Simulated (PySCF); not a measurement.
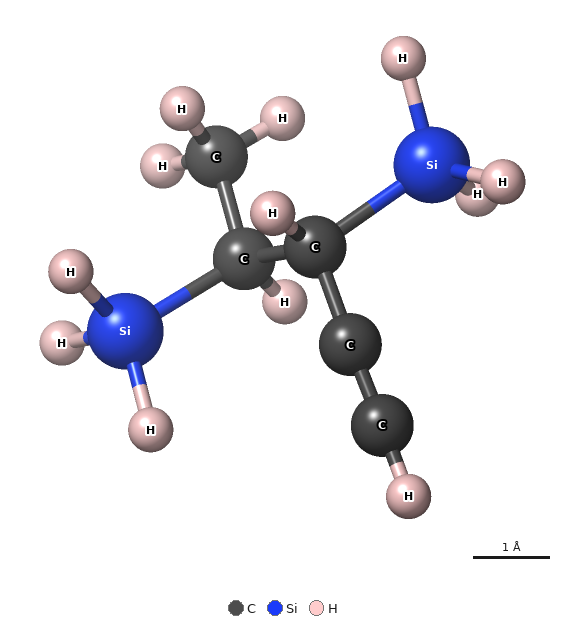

The structure as given in the input (ball-and-stick view, seen at a tilt). Bond lengths as drawn: C–C 1.20 to 1.54 Å, C–H 1.05 to 1.10 Å, C–Si 1.91 to 1.92 Å and H–Si 1.46 to 1.47 Å.

# Run report: C$_{5}$H$_{12}$Si$_{2}$, spin–spin coupling calculation

System: C$_{5}$H$_{12}$Si$_{2}$.
Method: BLYP/MINI indirect spin-spin coupling, non-relativistic, gas phase (PySCF 2.14.0).

The geometry comes from this level: GFN2-xTB. It belongs to a series of runs on one base structure; here: BLYP/MINI; conv 1e-06.

Input
```
{"job": {"kind": "j", "xc": "BLYP", "basis": "MINI", "scf": {"conv": 1e-06}}, "charge": 0, "multiplicity": 1}
C      0.436189     2.795750    -0.968550
C      0.518473     1.623365    -0.736462
C      0.631868     0.225221    -0.392287
Si     2.275531     0.010353     0.581682
C     -0.631504    -0.238194     0.355290
C     -0.470704    -1.656615     0.893907
Si    -2.169528    -0.127689    -0.776922
H      0.352921     3.815828    -1.197604
H      0.715832    -0.344366    -1.326811
H      2.091515     0.499783     1.948928
H      2.670386    -1.400577     0.592832
H      3.310346     0.789117    -0.097730
H     -0.771716     0.433305     1.210450
H     -0.231352    -2.347315     0.087102
H      0.326256    -1.710691     1.635549
H     -1.392085    -1.994245     1.365750
H     -2.349145     1.230632    -1.279726
H     -1.977336    -1.055475    -1.896594
H     -3.345750    -0.538939    -0.006264
```

The first line tells a small driver script what to run in PySCF; the rest is the geometry in Å.

Machine: 1 CPU thread, shared host.

Command:
```bash
OMP_NUM_THREADS=1 python <driver script> task.json out
```

The program's output
```
final grid: 144360 points
cycle   1  E = -771.5769231217  dE =  3.311e-01  |g| = 2.902e-01  |ddm| = 6.505e+00
cycle   2  E = -771.5672655154  dE =  9.658e-03  |g| = 3.515e-01  |ddm| = 1.390e+00
cycle   3  E = -771.6112178192  dE = -4.395e-02  |g| = 7.012e-02  |ddm| = 7.542e-01
cycle   4  E = -771.6124210984  dE = -1.203e-03  |g| = 4.370e-02  |ddm| = 1.616e-01
cycle   5  E = -771.6129950117  dE = -5.739e-04  |g| = 7.561e-03  |ddm| = 6.108e-02
cycle   6  E = -771.6130115460  dE = -1.653e-05  |g| = 2.163e-03  |ddm| = 1.306e-02
cycle   7  E = -771.6130131302  dE = -1.584e-06  |g| = 2.527e-04  |ddm| = 4.058e-03
cycle   8  E = -771.6130131556  dE = -2.541e-08  |g| = 6.540e-05  |ddm| = 6.241e-04
converged SCF energy = -771.6130131556

Indirect spin-spin couplings (Hz)
  i      j    bonds     total        FC       PSO       DSO        SD
  0 C    1 C    1     98.396    92.901     5.321     0.175         -
  0 C    2 C    2      3.092     3.491    -0.301    -0.098         -
  0 C    3 Si   3     -2.693    -2.659     0.136     0.031    -0.201
  0 C    4 C    3      1.931     2.044    -0.080    -0.033         -
  0 C    5 C    4      0.244     0.295     0.013    -0.063         -
  0 C    7 H    1    140.354   140.124    -0.631     0.862         -
  0 C    8 H    3      3.315     3.586     0.071    -0.342         -
  0 C    9 H    4     -0.316    -0.106    -0.111    -0.099         -
  0 C   10 H    4      0.507     0.845    -0.008    -0.330         -
  0 C   11 H    4     -0.267    -0.093    -0.176     0.002         -
  0 C   12 H    4     -0.287    -0.057    -0.200    -0.030         -
  0 C   13 H    5     -0.206    -0.000     0.039    -0.245         -
  0 C   14 H    5     -0.203     0.001     0.021    -0.225         -
  0 C   16 H    5      0.214     0.202    -0.181     0.193         -
  0 C   17 H    5     -0.198     0.028    -0.071    -0.155         -
  0 C   18 H    5     -0.189     0.068    -0.043    -0.213         -
  1 C    2 C    1     39.159    40.877    -2.034     0.316         -
  1 C    3 Si   2      4.881     4.852    -0.106    -0.030     0.165
  1 C    4 C    2     -1.912    -1.971    -0.025     0.084         -
  1 C    5 C    3      3.568     3.578     0.033    -0.043         -
  1 C    6 Si   3     -0.401    -0.385    -0.006    -0.030     0.020
  1 C    7 H    2     12.230     9.686     3.555    -1.011         -
  1 C    8 H    2     -6.455    -6.624     0.011     0.157         -
  1 C    9 H    3      0.233     0.123     0.078     0.031         -
  1 C   10 H    3      4.050     4.243     0.121    -0.314         -
  1 C   11 H    3      1.274     0.997     0.078     0.199         -
  1 C   12 H    3      1.354     0.979     0.079     0.295         -
  1 C   13 H    4     -0.203    -0.169     0.132    -0.166         -
  1 C   14 H    4     -0.255    -0.221     0.122    -0.156         -
  1 C   15 H    4      0.561     0.677     0.126    -0.242         -
  1 C   16 H    4      0.184    -0.146    -0.007     0.336         -
  2 C    3 Si   1    -21.837   -21.784     1.317    -0.114    -1.257
  2 C    4 C    1     20.449    20.776    -0.637     0.310         -
  2 C    5 C    2     -0.057     0.013    -0.122     0.053         -
  2 C    6 Si   2      1.291     1.206     0.036    -0.024     0.074
  2 C    7 H    3      0.625     1.017    -0.008    -0.384         -
  2 C    8 H    1     73.684    72.133     0.125     1.427         -
  2 C    9 H    2      0.506     0.443     0.109    -0.046         -
  2 C   10 H    2      1.443     1.375     0.114    -0.047         -
  2 C   11 H    2      1.472     1.436     0.080    -0.044         -
  2 C   12 H    2     -2.783    -2.948    -0.028     0.192         -
  2 C   13 H    3      1.559     1.323     0.024     0.212         -
  2 C   14 H    3      1.531     1.331     0.053     0.146         -
  2 C   15 H    3      6.424     6.641     0.082    -0.300         -
  2 C   16 H    3      0.263     0.248    -0.049     0.064         -
  2 C   17 H    3      0.667     0.577    -0.013     0.103         -
  2 C   18 H    3      3.762     4.041     0.028    -0.308         -
  3 Si   4 C    2      1.648     1.503     0.115    -0.018     0.048
  3 Si   5 C    3     -1.629    -1.609    -0.012    -0.017     0.008
  3 Si   6 Si   3      4.236     4.160    -0.002    -0.027     0.104
  3 Si   7 H    4      1.299     1.048     0.051     0.161     0.039
  3 Si   8 H    2      6.061     5.947     0.148     0.015    -0.048
  3 Si   9 H    1   -123.014  -123.933     1.440    -0.330    -0.192
  3 Si  10 H    1   -115.870  -116.789     1.424    -0.321    -0.184
  3 Si  11 H    1   -123.578  -124.467     1.391    -0.317    -0.184
  3 Si  12 H    3     -0.562    -0.606     0.052    -0.039     0.030
  3 Si  14 H    4      1.016     1.137     0.053    -0.225     0.051
  3 Si  15 H    4      0.188     0.009    -0.024     0.177     0.026
  3 Si  16 H    4      0.538     0.456    -0.019     0.130    -0.030
  3 Si  17 H    4      0.329     0.258    -0.009     0.101    -0.021
  3 Si  18 H    4     -0.923    -1.054    -0.022     0.161    -0.008
  4 C    5 C    1     20.171    20.738    -0.812     0.245         -
  4 C    6 Si   1    -25.681   -25.868     1.621    -0.110    -1.325
  4 C    7 H    4     -1.028    -0.822    -0.008    -0.198         -
  4 C    8 H    2     -2.934    -3.075    -0.033     0.173         -
  4 C    9 H    3      1.081     0.980    -0.030     0.132         -
  4 C   10 H    3     -0.189    -0.144    -0.015    -0.029         -
  4 C   11 H    3      2.229     2.500     0.023    -0.294         -
  4 C   12 H    1     73.843    72.608    -0.149     1.383         -
  4 C   13 H    2     -2.544    -2.509    -0.084     0.049         -
  4 C   14 H    2     -2.522    -2.502    -0.051     0.032         -
  4 C   15 H    2     -1.403    -1.376    -0.053     0.026         -
  4 C   16 H    2      0.826     0.850     0.051    -0.074         -
  4 C   17 H    2      0.588     0.575     0.058    -0.045         -
  4 C   18 H    2      1.903     1.896     0.063    -0.055         -
  5 C    6 Si   2      1.120     1.043     0.031    -0.005     0.051
  5 C    7 H    5     -0.205     0.000     0.025    -0.230         -
  5 C    8 H    3      0.382     0.332    -0.025     0.075         -
  5 C   10 H    4      0.512     0.349    -0.026     0.188         -
  5 C   11 H    4      1.180     1.449     0.027    -0.297         -
  5 C   12 H    2     -3.430    -3.390    -0.050     0.010         -
  5 C   13 H    1     71.749    70.754     0.020     0.975         -
  5 C   14 H    1     72.817    71.763     0.080     0.975         -
  5 C   15 H    1     72.304    71.291     0.088     0.925         -
  5 C   16 H    3      3.967     4.321     0.018    -0.371         -
  5 C   17 H    3      0.595     0.577    -0.014     0.031         -
  5 C   18 H    3      0.439     0.422    -0.015     0.031         -
  6 Si   8 H    3     -0.964    -0.966     0.068    -0.104     0.038
  6 Si   9 H    4      0.327     0.263    -0.019     0.120    -0.036
  6 Si  10 H    4      0.165     0.080    -0.020     0.120    -0.015
  6 Si  11 H    4     -0.297    -0.421    -0.027     0.155    -0.004
  6 Si  12 H    2      5.009     4.852     0.184     0.027    -0.054
  6 Si  13 H    3     -0.460    -0.558     0.069    -0.013     0.042
  6 Si  14 H    3     -6.799    -7.001    -0.028     0.252    -0.022
  6 Si  15 H    3     -0.274    -0.358     0.093    -0.051     0.042
  6 Si  16 H    1   -123.404  -124.284     1.406    -0.337    -0.188
  6 Si  17 H    1   -116.631  -117.513     1.388    -0.330    -0.176
  6 Si  18 H    1   -115.299  -116.196     1.375    -0.315    -0.164
  7 H    8 H    4     -2.487    -1.320     0.144    -1.311         -
  7 H    9 H    5     -0.524     0.030     0.017    -0.571         -
  7 H   10 H    5     -1.330    -0.320     0.102    -1.112         -
  7 H   11 H    5     -0.352     0.031    -0.018    -0.366         -
  7 H   12 H    5     -0.503     0.046    -0.035    -0.514         -
  7 H   13 H    6     -0.741     0.005     0.140    -0.886         -
  7 H   14 H    6     -0.707    -0.003     0.122    -0.827         -
  7 H   15 H    6     -0.726    -0.022     0.133    -0.837         -
  7 H   17 H    6     -0.658    -0.006     0.043    -0.695         -
  7 H   18 H    6     -0.692     0.001     0.054    -0.748         -
  8 H    9 H    3      3.909     5.606     0.303    -2.001         -
  8 H   10 H    3      1.189     0.962    -0.083     0.310         -
  8 H   11 H    3     -0.026     0.199     0.024    -0.248         -
  8 H   12 H    3      5.839     7.381     0.607    -2.150         -
  8 H   13 H    4      1.333     0.078    -0.334     1.589         -
  8 H   14 H    4     -0.366    -0.011     0.167    -0.522         -
  8 H   15 H    4     -1.149    -0.276     0.308    -1.181         -
  8 H   16 H    4     -0.165    -0.108    -0.019    -0.039         -
  8 H   17 H    4      1.313     0.045    -0.284     1.552         -
  8 H   18 H    4     -0.900     0.262     0.150    -1.312         -
  9 H   10 H    2     -0.432     1.198     0.031    -1.661         -
  9 H   11 H    2     -2.137    -0.502     0.028    -1.664         -
  9 H   12 H    4      1.217     0.114    -0.264     1.367         -
  9 H   13 H    5     -0.476     0.114     0.128    -0.717         -
  9 H   14 H    5      1.152    -0.007    -0.261     1.420         -
  9 H   15 H    5     -0.373    -0.012     0.124    -0.486         -
  9 H   16 H    5     -0.374     0.025     0.121    -0.520         -
  9 H   17 H    5     -0.556     0.089     0.159    -0.803         -
  9 H   18 H    5     -0.453    -0.041     0.108    -0.520         -
 10 H   11 H    2     -0.954     0.614     0.026    -1.594         -
 10 H   12 H    4     -0.645     0.002     0.131    -0.777         -
 10 H   13 H    5      0.828    -0.008    -0.181     1.017         -
 10 H   14 H    5      1.548     0.012    -0.309     1.845         -
 10 H   15 H    5     -0.307     0.169     0.173    -0.649         -
 10 H   16 H    5     -0.686    -0.019     0.151    -0.818         -
 10 H   18 H    5     -0.626    -0.083     0.130    -0.673         -
 11 H   12 H    4     -0.976    -0.081     0.152    -1.047         -
 11 H   13 H    5     -0.861    -0.043     0.110    -0.928         -
 11 H   14 H    5     -0.975     0.195     0.076    -1.246         -
 11 H   15 H    5     -1.018     0.052     0.215    -1.286         -
 11 H   16 H    5     -0.447    -0.023     0.144    -0.568         -
 11 H   17 H    5     -0.466    -0.020     0.120    -0.566         -
 11 H   18 H    5     -0.211     0.547     0.150    -0.908         -
 12 H   13 H    3      6.249     8.009     0.536    -2.296         -
 12 H   14 H    3      2.650     2.385    -0.070     0.335         -
 12 H   15 H    3      0.939     0.979     0.017    -0.058         -
 12 H   16 H    3      0.277     0.387    -0.053    -0.057         -
 12 H   17 H    3      4.322     6.086     0.276    -2.039         -
 12 H   18 H    3      0.366     0.420    -0.053    -0.001         -
 13 H   14 H    2     -7.991    -6.970     0.599    -1.620         -
 13 H   15 H    2     -8.389    -7.257     0.618    -1.750         -
 13 H   16 H    4     -1.182     0.030     0.150    -1.362         -
 13 H   17 H    4      0.927    -0.008    -0.223     1.158         -
 13 H   18 H    4     -0.426    -0.049     0.050    -0.427         -
 14 H   15 H    2     -8.910    -7.797     0.622    -1.735         -
 14 H   16 H    4      1.360     2.477     0.244    -1.361         -
 14 H   17 H    4     -1.183    -0.344     0.234    -1.073         -
 14 H   18 H    4     -1.028    -0.301     0.200    -0.926         -
 15 H   16 H    4     -0.676     0.576     0.130    -1.381         -
 15 H   17 H    4     -0.258    -0.052     0.005    -0.211         -
 15 H   18 H    4      1.042    -0.030    -0.243     1.315         -
 16 H   17 H    2     -1.427     0.167     0.006    -1.600         -
 16 H   18 H    2     -1.454     0.195     0.021    -1.671         -
 17 H   18 H    2     -2.017    -0.445     0.028    -1.600         -
```

Key numbers

| quantity | value |
| --- | --- |
| outcome | converged |
| total energy | −771.613013 hartree |
| HOMO | −8.42 eV |
| LUMO | −1.65 eV |
| dipole moment | 0.56 D |
| wall time | 12 s |
| peak memory | 0.52 GiB |

Settings noted for this run: BLYP/MINI; conv 1e-06.

Hardware: one thread of Intel Xeon Platinum 8488C. The machine was shared with other jobs.
